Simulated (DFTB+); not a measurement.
# DFTB2-D4 run of C7H10 (SMILES C=CC1(C=C)CC1)

Aim: the energy change on altering one bond length of C7H10 at DFTB2-D4, from 2 runs. 

The calculation is run with DFTB+ 25.1.

6 further runs of the same task are left out: 6 set aside as unsound or not needed.

## 1. The molecule

C7H10 has 17 atoms, charge 0, and is taken as a singlet. SMILES: `C=CC1(C=C)CC1`. The shape is that of a GFN2-xTB optimisation. This is one conformer, not always the lowest.

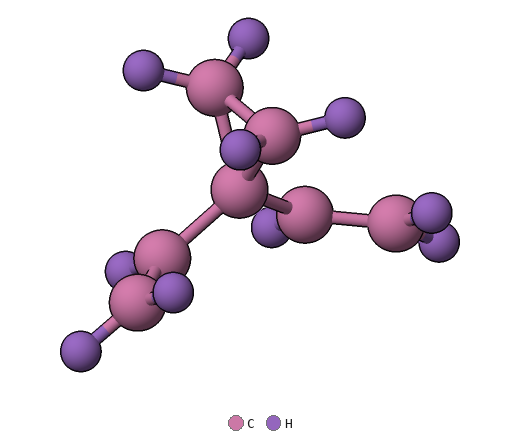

The structure, seen from a chosen angle (carbon pink, hydrogen purple).

## 2. Energy and gradient at DFTB2-D4

File start.gen:

```
17 C
C H
   1  1     -1.117500     -0.317030     -2.130400
   2  1     -1.124880     -0.549290     -0.830750
   3  1     -0.178750      0.024650      0.163180
   4  1      0.463350     -1.032860      0.989010
   5  1      1.761750     -1.197120      1.162760
   6  1     -0.606150      1.292690      0.873330
   7  1      0.525480      1.320040     -0.106700
   8  2     -0.394210      0.331600     -2.595000
   9  2     -1.838140     -0.771090     -2.789210
  10  2     -1.858510     -1.225540     -0.406970
  11  2     -0.235280     -1.716610      1.457550
  12  2      2.490270     -0.553600      0.699190
  13  2      2.153370     -1.989650      1.777630
  14  2     -0.377670      1.382890      1.924950
  15  2     -1.546380      1.739140      0.585390
  16  2      0.359850      1.808420     -1.053880
  17  2      1.523410      1.453350      0.279940
```

File dftb_in.hsd:

```
Geometry = GenFormat {
  <<< "start.gen"
}

Hamiltonian = DFTB {
  SCC = Yes
  SlaterKosterFiles = Type2FileNames {
    Prefix = "slakos/"
    Separator = ""
    Suffix = ".spl"
    LowerCaseTypeName = Yes
  }
  MaxAngularMomentum {
    C = "p"
    H = "s"
  }
  SCCTolerance = 1e-08
  MaxSCCIterations = 300
  Filling = Fermi {
    Temperature [K] = 300
  }
  SpinPolarisation = Colinear {
    UnpairedElectrons = 0
  }
  SpinConstants {
    ShellResolvedSpin = No
    C = -0.023
    H = -0.072
  }
  Dispersion = DftD4 {
    s6 = 1.0
    s8 = 1.2916225
    s9 = 0.0
    a1 = 0.5965326
    a2 = 4.8778602
  }
}

Analysis {
  PrintForces = Yes
}

Options {
  WriteResultsTag = Yes
}

ParserOptions {
  ParserVersion = 14
}
```

Launch:

```
$ dftb+ > run.log
```

The log of the run:

```text
|  DFTB+ development version (commit: a23bfb2)

Reading input file 'dftb_in.hsd'
Parser version: 14

--------------------------------------------------------------------------------
Reading SK-files:
./slakos/cc.spl
./slakos/ch.spl
./slakos/hh.spl
Done.

Processed input in HSD format written to 'dftb_pin.hsd'

Starting initialization...
--------------------------------------------------------------------------------
OpenMP threads:              1
Chosen random seed:          440169631
Current stacksize:           unlimited
Mode:                        Static calculation
Self consistent charges:     Yes
SCC-tolerance:                 0.100000E-07
Max. scc iterations:                    300
Shell resolved Hubbard:      No
Spin polarisation:           Yes
Nr. of up electrons:            19.000000
Nr. of down electrons:          19.000000
Periodic boundaries:         No
Electronic solver:           Relatively robust
Mixer:                       Broyden mixer
Mixing parameter:                  0.200000
Nr. of chrg. vec. in memory:            300
Max. SCC-cycles:                        300
Electronic temperature:              0.950045E-03 H      0.258520E-01 eV
Initial charges:             Set automatically (system chrg:   0.000E+00)
Included shells:             C:  s, p
                             H:  s
Using DFT-D4 dispersion corrections
Spin coupling constants:     C   1(s)-1(s):  -0.230000E-01
                             C   1(s)-2(p):  -0.230000E-01
                             C   2(p)-1(s):  -0.230000E-01
                             C   2(p)-2(p):  -0.230000E-01
                             H   1(s)-1(s):  -0.720000E-01
Extra options:
                             Mulliken analysis
                             Force calculation
Force type                   original

--------------------------------------------------------------------------------

***  Geometry step: 0

 iSCC Total electronic   Diff electronic      SCC error
    1   -0.16104091E+02    0.00000000E+00    0.50794616E+00
    2   -0.16107296E+02   -0.16104091E+02    0.46412359E-01
    3   -0.16108023E+02   -0.32046083E-02    0.33318840E-01
    4   -0.16108616E+02   -0.72715658E-03    0.72635091E-02
    5   -0.16108628E+02   -0.59242118E-03    0.67957616E-03
    6   -0.16108628E+02   -0.12583288E-04    0.26513154E-03
    7   -0.16108629E+02   -0.30312773E-06    0.85845130E-04
    8   -0.16108629E+02   -0.62120552E-07    0.11530379E-04
    9   -0.16108629E+02   -0.28099976E-08    0.40804134E-06
   10   -0.16108629E+02   -0.36127545E-10    0.22973091E-06
   11   -0.16108629E+02   -0.13145041E-12    0.81553365E-07
   12   -0.16108629E+02   -0.99475983E-13    0.87953284E-08

Total Energy:                      -15.7017001119 H         -427.2650 eV
Extrapolated to 0K:                -15.7017001119 H         -427.2650 eV
Total Mermin free energy:          -15.7017001119 H         -427.2650 eV
Force related energy:              -15.7017001119 H         -427.2650 eV

--------------------------------------------------------------------------------
--------------------------------------------------------------------------------
SCC                                    +       0.02 ( 82.8%)       0.02 ( 81.0%)
--------------------------------------------------------------------------------
Missing                                +       0.00 ( 17.2%)       0.00 ( 19.0%)
Total                                  =       0.02 (100.0%)       0.02 (100.0%)
--------------------------------------------------------------------------------
```

detailed.out:

```text
Fermi distribution function

Calculation with static geometry

********************************************************************************
 iSCC Total electronic   Diff electronic      SCC error
   12   -0.16108629E+02   -0.99475983E-13    0.87953284E-08
********************************************************************************

 Total charge:    -0.00000000

 Atomic gross charges (e)
 Atom           Charge
    1      -0.20176470
    2      -0.05901518
    3       0.07212374
    4      -0.05908536
    5      -0.20165928
    6      -0.15159846
    7      -0.14682012
    8       0.08200702
    9       0.07933919
   10       0.06583444
   11       0.06583878
   12       0.08202277
   13       0.07933648
   14       0.07369463
   15       0.07371114
   16       0.07301842
   17       0.07301649

Nr. of electrons (up):     19.00000000
Atom populations (up)
 Atom       Population
    1       2.10088235
    2       2.02950759
    3       1.96393813
    4       2.02954268
    5       2.10082964
    6       2.07579923
    7       2.07341006
    8       0.45899649
    9       0.46033041
   10       0.46708278
   11       0.46708061
   12       0.45898862
   13       0.46033176
   14       0.46315268
   15       0.46314443
   16       0.46349079
   17       0.46349175

[... 157 lines left out ...]
Spin  up
Fermi level:                        -0.1351347705 H           -3.6772 eV
Band energy:                        -7.6935491072 H         -209.3521 eV
TS:                                  0.0000000000 H            0.0000 eV
Band free energy (E-TS):            -7.6935491072 H         -209.3521 eV
Extrapolated E(0K):                 -7.6935491072 H         -209.3521 eV
Input / Output electrons (up):     19.0000000000     19.0000000000

Spin  down
Fermi level:                        -0.1351347705 H           -3.6772 eV
Band energy:                        -7.6935491072 H         -209.3521 eV
TS:                                  0.0000000000 H            0.0000 eV
Band free energy (E-TS):            -7.6935491072 H         -209.3521 eV
Extrapolated E(0K):                 -7.6935491072 H         -209.3521 eV
Input / Output electrons (down):     19.0000000000     19.0000000000

Energy H0:                         -16.1152701210 H         -438.5188 eV
Energy SCC:                          0.0066415770 H            0.1807 eV
Energy SPIN:                         0.0000000000 H            0.0000 eV
Total Electronic energy:           -16.1086285440 H         -438.3381 eV
Repulsive energy:                    0.4138189145 H           11.2606 eV
Dispersion energy:                  -0.0068904824 H           -0.1875 eV
Total energy:                      -15.7017001119 H         -427.2650 eV
Extrapolated to 0:                 -15.7017001119 H         -427.2650 eV
Total Mermin free energy:          -15.7017001119 H         -427.2650 eV
Force related energy:              -15.7017001119 H         -427.2650 eV

Non-constrained calculation

SCC converged

Total Forces
    1      0.000770910589      0.002359829288     -0.008608863580
    2      0.003385235364      0.003135485671      0.012358759871
    3      0.002818177162      0.007566871111     -0.000449927042
[... 13 lines of this table left out ...]
   17      0.010499776201      0.000592376980      0.004866532852

Maximal derivative component:        0.123588E-01 au

Dipole moment:   -0.06455775    0.09098054    0.08113244 au
Dipole moment:   -0.16408944    0.23124949    0.20621811 Debye
```

Run time: 0.08 s. Hardware: 1 thread of Intel Xeon 6975P-C (Granite Rapids), shared host.

## 3. The distorted shape at the same level

Edit dftb_in.hsd of step 2 so:

```diff
@@ -1,3 +1,25 @@
-Geometry = GenFormat {
-  <<< "start.gen"
+# DFTB2 energy and gradient
+Geometry {
+  TypeNames {
+    "C" "H"
+  }
+  TypesAndCoordinates [Angstrom] {
+    1 -1.259450 -0.403140 -2.279522
+    1 -1.266830 -0.635400 -0.979872
+    1 -0.178750 0.024650 0.163180
+    1 0.463350 -1.032860 0.989010
+    1 1.761750 -1.197120 1.162760
+    1 -0.606150 1.292690 0.873330
+    1 0.525480 1.320040 -0.106700
+    2 -0.536160 0.245490 -2.744122
+    2 -1.980090 -0.857200 -2.938332
+    2 -2.000460 -1.311650 -0.556092
+    2 -0.235280 -1.716610 1.457550
+    2 2.490270 -0.553600 0.699190
+    2 2.153370 -1.989650 1.777630
+    2 -0.377670 1.382890 1.924950
+    2 -1.546380 1.739140 0.585390
+    2 0.359850 1.808420 -1.053880
+    2 1.523410 1.453350 0.279940
+  }
 }
```

Launch:

```
$ dftb+ > dftb.out
```

The log of the run:

```text
|  DFTB+ development version (commit: a23bfb2)

Reading input file 'dftb_in.hsd'
Parser version: 14

--------------------------------------------------------------------------------
Reading SK-files:
./slakos/cc.spl
./slakos/ch.spl
./slakos/hh.spl
Done.

Processed input in HSD format written to 'dftb_pin.hsd'

Starting initialization...
--------------------------------------------------------------------------------
OpenMP threads:              1
Chosen random seed:          440169703
Current stacksize:           unlimited
Mode:                        Static calculation
Self consistent charges:     Yes
SCC-tolerance:                 0.100000E-07
Max. scc iterations:                    300
Shell resolved Hubbard:      No
Spin polarisation:           Yes
Nr. of up electrons:            19.000000
Nr. of down electrons:          19.000000
Periodic boundaries:         No
Electronic solver:           Relatively robust
Mixer:                       Broyden mixer
Mixing parameter:                  0.200000
Nr. of chrg. vec. in memory:            300
Max. SCC-cycles:                        300
Electronic temperature:              0.950045E-03 H      0.258520E-01 eV
[... 1 set-up line as earlier in the session ...]
Included shells:             C:  s, p
                             H:  s
Using DFT-D4 dispersion corrections
Spin coupling constants:     C   1(s)-1(s):  -0.230000E-01
                             C   1(s)-2(p):  -0.230000E-01
                             C   2(p)-1(s):  -0.230000E-01
                             C   2(p)-2(p):  -0.230000E-01
                             H   1(s)-1(s):  -0.720000E-01
Extra options:
                             Mulliken analysis
                             Force calculation
Force type                   original

--------------------------------------------------------------------------------

***  Geometry step: 0

 iSCC Total electronic   Diff electronic      SCC error
    1   -0.16065421E+02    0.00000000E+00    0.50424014E+00
    2   -0.16068245E+02   -0.16065421E+02    0.38719851E-01
    3   -0.16069643E+02   -0.28244274E-02    0.29218908E-01
    4   -0.16070419E+02   -0.13974506E-02    0.12096292E-01
    5   -0.16070471E+02   -0.77650510E-03    0.19716103E-02
    6   -0.16070472E+02   -0.51209623E-04    0.45250011E-03
    7   -0.16070472E+02   -0.12841452E-05    0.86724650E-04
    8   -0.16070472E+02   -0.67095375E-07    0.12191423E-04
    9   -0.16070472E+02   -0.41541206E-08    0.17414612E-05
   10   -0.16070472E+02   -0.58630434E-10    0.77063198E-06
   11   -0.16070472E+02   -0.10516032E-11    0.14214736E-06
   12   -0.16070472E+02   -0.32329694E-12    0.26453527E-07
   13   -0.16070472E+02   -0.71054274E-14    0.41700455E-08

Total Energy:                      -15.6815301689 H         -426.7161 eV
Extrapolated to 0K:                -15.6815301689 H         -426.7161 eV
Total Mermin free energy:          -15.6815301689 H         -426.7161 eV
Force related energy:              -15.6815301689 H         -426.7161 eV

--------------------------------------------------------------------------------
--------------------------------------------------------------------------------
SCC                                    +       0.01 ( 80.9%)       0.01 ( 87.5%)
--------------------------------------------------------------------------------
Missing                                +       0.00 ( 19.1%)       0.00 ( 12.5%)
Total                                  =       0.01 (100.0%)       0.02 (100.0%)
--------------------------------------------------------------------------------
```

detailed.out:

```text
Fermi distribution function

Calculation with static geometry

********************************************************************************
 iSCC Total electronic   Diff electronic      SCC error
   13   -0.16070472E+02   -0.71054274E-14    0.41700455E-08
********************************************************************************

 Total charge:    -0.00000000

 Atomic gross charges (e)
 Atom           Charge
    1      -0.18293829
    2      -0.08896303
    3       0.05014649
    4      -0.05224149
    5      -0.20099138
    6      -0.14933754
    7      -0.13956625
    8       0.08307854
    9       0.08345562
   10       0.07742814
   11       0.06546775
   12       0.08180482
   13       0.07904768
   14       0.07360651
   15       0.07399550
   16       0.07245875
   17       0.07354819

Nr. of electrons (up):     19.00000000
Atom populations (up)
 Atom       Population
    1       2.09146915
    2       2.04448151
    3       1.97492675
    4       2.02612074
    5       2.10049569
    6       2.07466877
    7       2.06978312
    8       0.45846073
    9       0.45827219
   10       0.46128593
   11       0.46726613
   12       0.45909759
   13       0.46047616
   14       0.46319675
   15       0.46300225
   16       0.46377063
   17       0.46322591

[... 157 lines left out ...]
Spin  up
Fermi level:                        -0.1359840161 H           -3.7003 eV
Band energy:                        -7.6516170067 H         -208.2111 eV
TS:                                  0.0000000000 H            0.0000 eV
Band free energy (E-TS):            -7.6516170067 H         -208.2111 eV
Extrapolated E(0K):                 -7.6516170067 H         -208.2111 eV
Input / Output electrons (up):     19.0000000000     19.0000000000

Spin  down
Fermi level:                        -0.1359840161 H           -3.7003 eV
Band energy:                        -7.6516170067 H         -208.2111 eV
TS:                                  0.0000000000 H            0.0000 eV
Band free energy (E-TS):            -7.6516170067 H         -208.2111 eV
Extrapolated E(0K):                 -7.6516170067 H         -208.2111 eV
Input / Output electrons (down):     19.0000000000     19.0000000000

Energy H0:                         -16.0773898048 H         -437.4880 eV
Energy SCC:                          0.0069178642 H            0.1882 eV
Energy SPIN:                         0.0000000000 H            0.0000 eV
Total Electronic energy:           -16.0704719406 H         -437.2998 eV
Repulsive energy:                    0.3956447151 H           10.7660 eV
Dispersion energy:                  -0.0067029434 H           -0.1824 eV
Total energy:                      -15.6815301689 H         -426.7161 eV
Extrapolated to 0:                 -15.6815301689 H         -426.7161 eV
Total Mermin free energy:          -15.6815301689 H         -426.7161 eV
Force related energy:              -15.6815301689 H         -426.7161 eV

Non-constrained calculation

SCC converged

Total Forces
    1      0.006786094414      0.005093044114      0.002255755445
    2      0.050568603789      0.031536968273      0.058142563180
    3     -0.041444361250     -0.016708902631     -0.043749494672
[... 13 lines of this table left out ...]
   17      0.011003766815     -0.000022312386      0.004451396357

Maximal derivative component:        0.581426E-01 au

Dipole moment:   -0.07037527    0.09365161    0.03321978 au
Dipole moment:   -0.17887610    0.23803866    0.08443627 Debye
```

Run time: 0.06 s. Hardware: 1 thread of Intel Xeon 6975P-C (Granite Rapids), shared host.

## 4. Results

At DFTB2-D4:

| quantity | value |
| --- | --- |
| first shape: total energy | -15.70170 Eh |
| first shape: dipole moment | 0.35 D |
| first shape: HOMO energy | -6.39 eV |
| first shape: LUMO energy | -0.96 eV |
| first shape: HOMO–LUMO gap | 5.43 eV |
| first shape: dispersion energy | -18.09 kJ/mol |
| first shape: largest force on an atom | 0.837 eV/Å |
| distorted shape: total energy | -15.68153 Eh |
| distorted shape: dipole moment | 0.31 D |
| distorted shape: HOMO energy | -6.47 eV |
| distorted shape: LUMO energy | -0.93 eV |
| distorted shape: HOMO–LUMO gap | 5.54 eV |
| distorted shape: dispersion energy | -17.60 kJ/mol |
| distorted shape: largest force on an atom | 4.281 eV/Å |
| energy change with the C2–C3 bond stretched from 1.487 to 1.711 Å | 0.549 eV |

**Reading.** With the C2–C3 bond stretched from 1.487 to 1.711 Å the energy rises by 0.55 eV (53.0 kJ/mol). The first shape isn't relaxed at this level, so the change isn't measured from a minimum. The largest force (first shape) is 0.84 eV/Å: the shape isn't a stationary point for this species at this level. The dipole (first shape) comes from point charges on the atoms alone, without atomic dipoles, so it is partial. Mulliken charges (first shape) run from -0.20 on C1 to +0.08 on H12. The dipole (distorted shape) comes from point charges on the atoms alone, without atomic dipoles, so it is partial.
